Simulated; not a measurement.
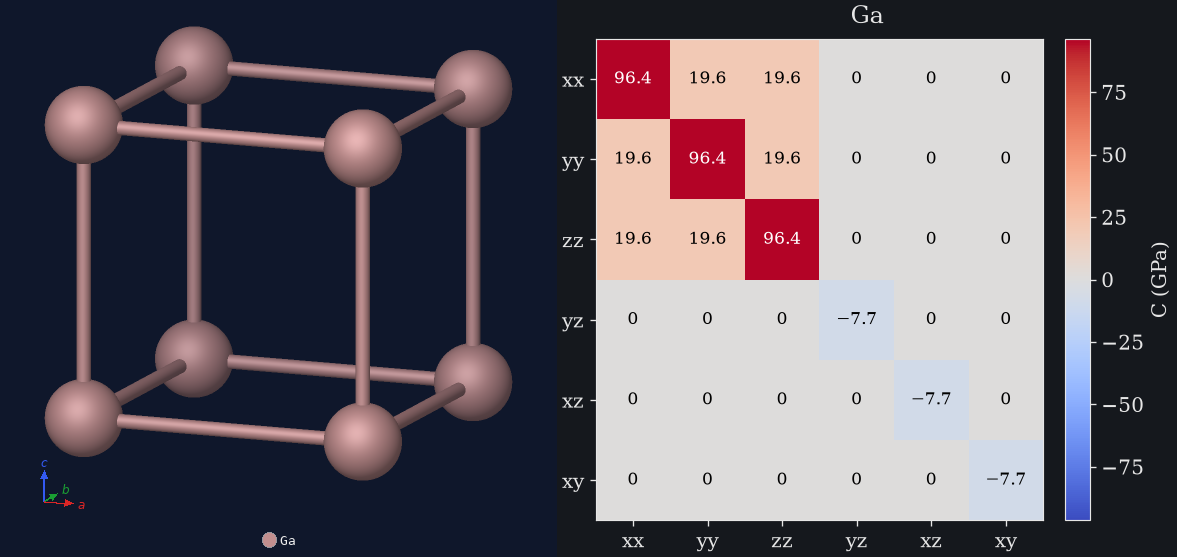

How it was computed, with an electronic-structure code: elastic stress-strain coefficients at zero temperature from small strains of the given cell, Voigt order xx yy zz yz xz xy, Cartesian axes of the cell vectors; plane waves with PAW datasets, Γ-centred k mesh. Level: PBE, no spin polarisation.

- wave cutoff: 420 eV
- k mesh: 20×20×20
- occupations: Fermi–Dirac
- smearing width: 0.15 eV
- ions: relaxed
- strain amplitude: 0.005

Structure:
```xyz
1
Lattice="2.7212 0.0000 0.0000 0.0000 2.7212 0.0000 0.0000 0.0000 2.7212" Properties=species:S:1:pos:R:3 pbc="T T T"
Ga    0.0000    0.0000    0.0000
```

Figure. Stiffness matrix in Voigt order for Ga, space group Pm-3m (No. 221). The cell is drawn beside the plot.

Its least eigenvalue is negative (−7.7 GPa), so the crystal is mechanically unstable; C44 is negative.

Keep in mind: metal sensitive to the k mesh.

Input file:
```
crystal:
  lattice:
    - [2.7211708159, 0.0, 0.0]
    - [0.0, 2.7211708159, 0.0]
    - [0.0, 0.0, 2.7211708159]
  atoms:
    - { symbol: Ga, position: [0.0, 0.0, 0.0] }
basis:
  ecutwfc: 420
kpoints:
  mp_grid: { grid: [20, 20, 20] }
hamiltonian:
  xc: pbe
scf:
  occupations: { method: fermi_dirac, width: 0.15 }
output:
  forces: true
  stress: true
  eigenvalues: true
elastic:
  mode: relaxed_ion
  amplitude: 0.005
```

Run as:
```bash
dft run input.yaml --threads 1 --pin off --max-ram 3072MiB --backend cpu --events-out ev --progress --plain --runs-dir out
```

Run time: the PBE elastic-constant run behind this took 92 s (wall time) on one thread of Arm Neoverse V2, with a peak memory of 0.62 GiB. The host was shared, and the program was a development build.
